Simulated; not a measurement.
A series of calculations on SiH6O4

**1. Relaxation**

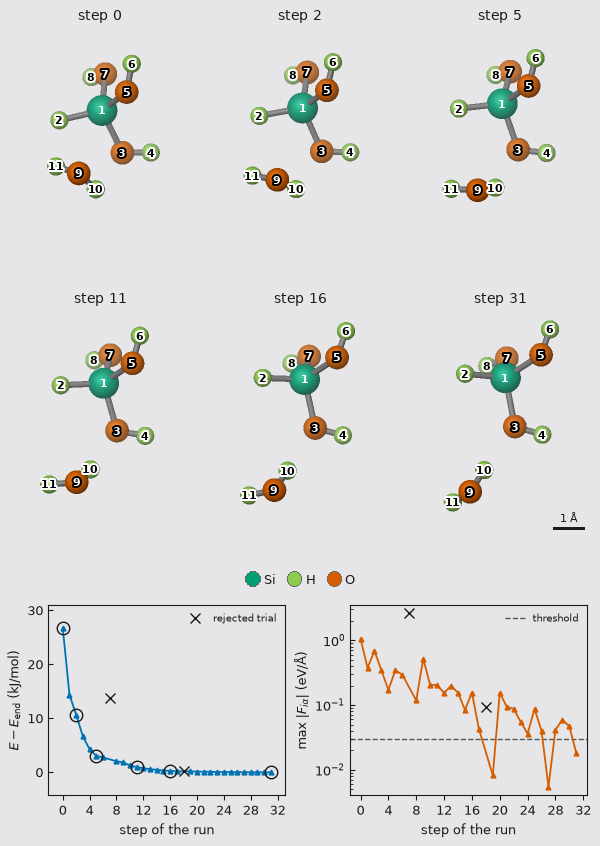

Frames of a relaxation of SiH₆O₄, marked on the history of the run. A ball-and-stick model, seen from a free direction.

The run was meant to prepare an end point of a later path (reaction) calculation, from a guessed geometry; whether the relaxed structure still is that end point isn't judged here.

Method: RHF/6-31G* in the program.

Input
```yaml
crystal:
  periodic: [false, false, false]
  atoms:
    - { symbol: Si, position_ang: [-0.205505, -0.142478, 0.090233] }
    - { symbol: H, position_ang: [-0.271363, 0.024697, 1.53924] }
    - { symbol: O, position_ang: [1.374464, -0.452769, -0.2265] }
    - { symbol: H, position_ang: [1.616332, -0.531411, -1.139748] }
    - { symbol: O, position_ang: [-0.766726, 1.086001, -0.816142] }
    - { symbol: H, position_ang: [-1.615667, 0.948238, -1.213348] }
    - { symbol: O, position_ang: [-1.176376, -1.395059, -0.348567] }
    - { symbol: H, position_ang: [-1.080399, -2.225051, 0.095661] }
    - { symbol: O, position_ang: [1.341444, 1.914653, 1.408065] }
    - { symbol: H, position_ang: [2.059936, 1.464396, 0.982225] }
    - { symbol: H, position_ang: [1.015561, 1.278984, 2.06338] }
basis:
  gaussian: { orbitals: "6-31G*" }
hamiltonian:
  xc: hf
relax:
  f_tol: 0.03
  max_steps: 50
output:
  orbitals: {}
```

Run as
```bash
dft run input.yaml --threads 1 --pin off --max-ram 2048MiB --backend cpu --events-out ev --progress --plain --runs-dir out
```

Describe the path.

The largest move after the best rigid fit is that of H11, 1.78 Å. By element the largest moves are H 1.78 Å, O 1.22 Å, Si 0.54 Å. Near-neighbour distances that change, for instance: O9–H11 0.969 → 0.947 Å. Among the angles between lasting bonds that change: O3–Si1–O5 111.6° → 108.5°, H2–Si1–O5 116.8° → 114.3°, O5–Si1–O7 102.9° → 105.3°. The energy falls by 26.8 kJ/mol in 29 accepted moves (31 points after the start). Largest force component: 1.1 eV/Å at the start, 0.018 eV/Å at the end. The line search rejected the trial steps at points 7, 18 of the run, counted from 0. The forces were under the threshold at step 19 (counted from 0), but the run went on from there. From step 0 to 2: H11 moves most (0.39 Å), energy −16.1 kJ/mol. From step 2 to 5: H11 moves most (0.44 Å), energy −7.60 kJ/mol. From step 5 to 11: H11 moves most (0.42 Å), energy −2.06 kJ/mol. From step 11 to 16: H11 moves most (0.44 Å), energy −0.72 kJ/mol. From step 16 to 31: H11 moves most (0.42 Å), energy −0.27 kJ/mol.

| step | E − E(0), kJ/mol | largest force component, eV/Å | note |
| --- | --- | --- | --- |
| 0 | 0.00 | 1.0563 |  |
| 1 | -12.36 | 0.3775 |  |
| 2 | -16.11 | 0.6861 |  |
| 3 | -20.11 | 0.3427 |  |
| 4 | -22.51 | 0.1719 |  |
| 5 | -23.71 | 0.3458 |  |
| 6 | -24.01 | 0.2943 |  |
| 7 | -13.07 | 2.6087 | rejected |
| 8 | -24.71 | 0.1180 |  |
| 9 | -24.93 | 0.5207 |  |
| 10 | -25.49 | 0.2049 |  |
| 11 | -25.77 | 0.2045 |  |
| 12 | -26.00 | 0.1545 |  |
| 13 | -26.17 | 0.1985 |  |
| 14 | -26.30 | 0.1554 |  |
| 16 | -26.49 | 0.1558 |  |
| 17 | -26.57 | 0.0430 |  |
| 18 | -26.56 | 0.0921 | rejected |
| 19 | -26.59 | 0.0082 |  |
| 20 | -26.61 | 0.1554 |  |
| 21 | -26.65 | 0.0945 |  |
| 22 | -26.67 | 0.0874 |  |
| 23 | -26.69 | 0.0553 |  |
| 24 | -26.71 | 0.0363 |  |
| 25 | -26.72 | 0.0873 |  |
| 27 | -26.74 | 0.0055 |  |
| 28 | -26.75 | 0.0414 |  |
| 29 | -26.76 | 0.0596 |  |
| 30 | -26.76 | 0.0470 |  |
| 31 | -26.76 | 0.0181 |  |

Limits of the set-up: Hartree-Fock leaves out electron correlation.

**2. Relaxation**

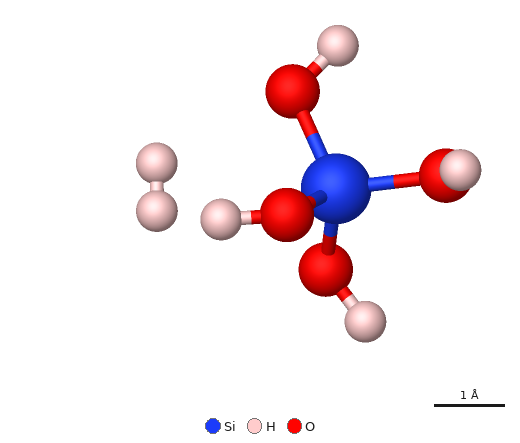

This is the input geometry for a relaxation of SiH$_{6}$O$_{4}$. Style: ball-and-stick. Shown at a tilt.

The run was meant to prepare an end point of a later path (reaction) calculation, from a guessed geometry; whether the relaxed structure still is that end point isn't judged here.

The calculation used an electronic-structure code, RHF/6-31G*.

Input
```yaml
crystal:
  periodic: [false, false, false]
  atoms:
    - { symbol: Si, position_ang: [0.377107, 0.197354, -0.151409] }
    - { symbol: H, position_ang: [-1.07338, 0.391586, 2.086017] }
    - { symbol: O, position_ang: [1.256917, 0.098664, -1.524122] }
    - { symbol: H, position_ang: [1.5633, -0.767253, -1.757832] }
    - { symbol: O, position_ang: [-0.908893, 1.156432, -0.416373] }
    - { symbol: H, position_ang: [-1.331661, 1.068377, -1.259445] }
    - { symbol: O, position_ang: [-0.023061, -1.345375, 0.198493] }
    - { symbol: H, position_ang: [-0.463468, -1.535208, 1.015749] }
    - { symbol: O, position_ang: [1.276268, 0.865621, 1.06705] }
    - { symbol: H, position_ang: [2.100259, 1.239649, 0.782003] }
    - { symbol: H, position_ang: [-0.481689, 0.600353, 2.394367] }
basis:
  gaussian: { orbitals: "6-31G*" }
hamiltonian:
  xc: hf
relax:
  f_tol: 0.03
  max_steps: 50
```

Run as
```bash
dft run input.yaml --threads 1 --pin off --max-ram 2048MiB --backend cpu --events-out ev --progress --plain --runs-dir out
```

Question: What does the optimiser find from here?

Answer: The largest move after the best rigid fit is that of H2, 1.79 Å. By element the largest moves are H 1.79 Å, O 0.72 Å, Si 0.38 Å. Near-neighbour distances that change, for instance: H2–H11 0.699 → 0.731 Å, Si1–O9 1.655 → 1.630 Å, Si1–O3 1.633 → 1.629 Å. Bond angles that change, for instance: O3–Si1–O9 110.5° → 115.7°, O7–Si1–O9 110.9° → 106.4°, Si1–O9–H10 114.2° → 116.9°. Among other motions, groups turn about Si1–O9 by about 75°, Si1–O3 by about 20°. The energy falls by 8.42 kcal/mol in 20 accepted moves (22 points after the start). The largest force component goes from 1.3 to 0.025 eV/Å. The line search rejected the trial steps at points 7, 21 of the run, counted from 0. The forces were under the threshold at step 12 (counted from 0), but the run went on from there. Cost: 31 s on 1 thread of Intel(R) Xeon(R) 6975P-C (Granite Rapids), on a shared host, peak memory 0.19 GiB.

The structure at the end:

```xyz
11

Si    0.3825    0.1710   -0.5262
H    -0.8233    0.1043    3.8312
O     1.3761   -0.1882   -1.7664
H     1.8122   -1.0288   -1.7399
O    -0.6548    1.3003   -1.0770
H    -0.9106    1.2439   -1.9873
O    -0.2869   -1.2347   -0.0483
H    -0.6300   -1.2704    0.8341
O     1.0984    0.8103    0.7919
H     1.2544    1.7444    0.7832
H    -0.3264    0.3181    3.3393
```

The end point in the same view:

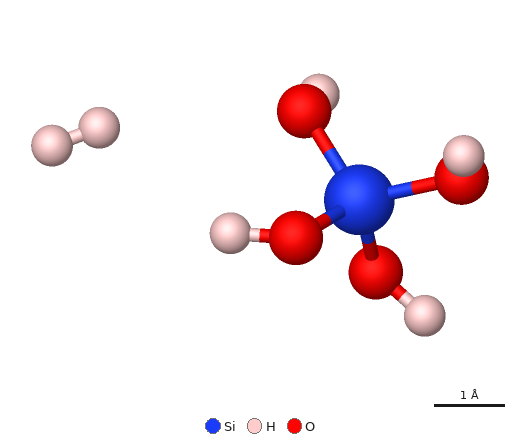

Limits of the set-up: the start holds two separate molecules, 2.2 Å apart at their closest, whose relative position is a soft coordinate and is computed without a dispersion correction; Hartree-Fock leaves out electron correlation.

**3. Path**

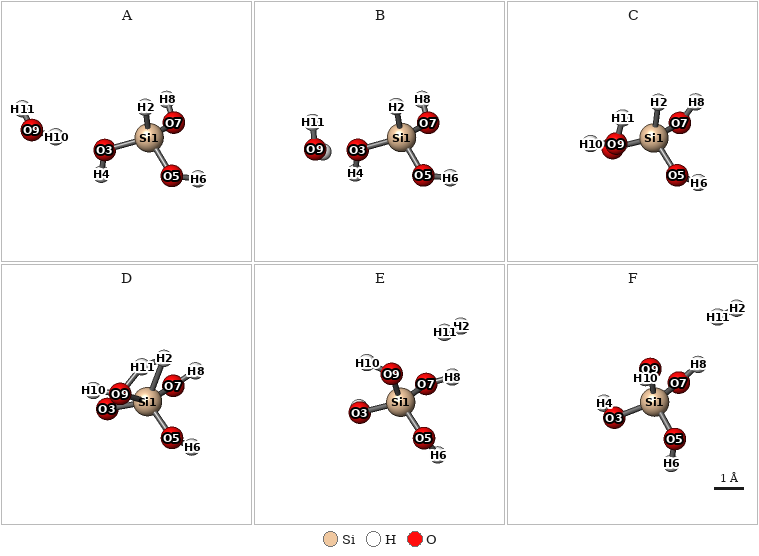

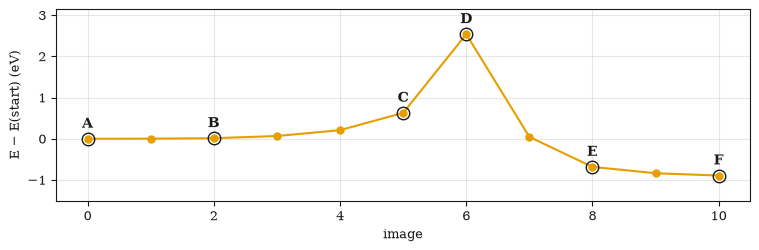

NEB run on SiH₆O₄. Images are numbered from 0 (start) to 10 (end). Frames A to F are images 0, 2, 5, 6, 8, 10. Style: ball-and-stick. Shown at a tilt.

Computed with RHF/6-31G*. Run with 9 movable images; climbing image; force threshold 0.03 eV/Å; iteration limit 60; starting path through a guess of the saddle point.

Q: Describe the mechanism and the energy profile.

A: Breaking: O9–H11 (0.95 → 1.21 at the top → 2.96 Å), Si1–H2 (1.46 → 1.80 at the top → 4.52 Å). Forming: H2–H11 (4.28 → 1.01 at the top → 0.73 Å), Si1–O9 (4.23 → 1.81 at the top → 1.63 Å). The energy climbs by 2.54 eV to image 6 and then falls by 3.43 eV, so the end point sits at −0.89 eV. The band converged in 33 iterations. The largest component of the band force went from 330 to 0.028 eV/Å. The climbing image converged on the top of the path. Its vibrational analysis gives one imaginary mode (1968i cm⁻¹), as a transition state must have.

Limits of the set-up: Hartree-Fock leaves out electron correlation.
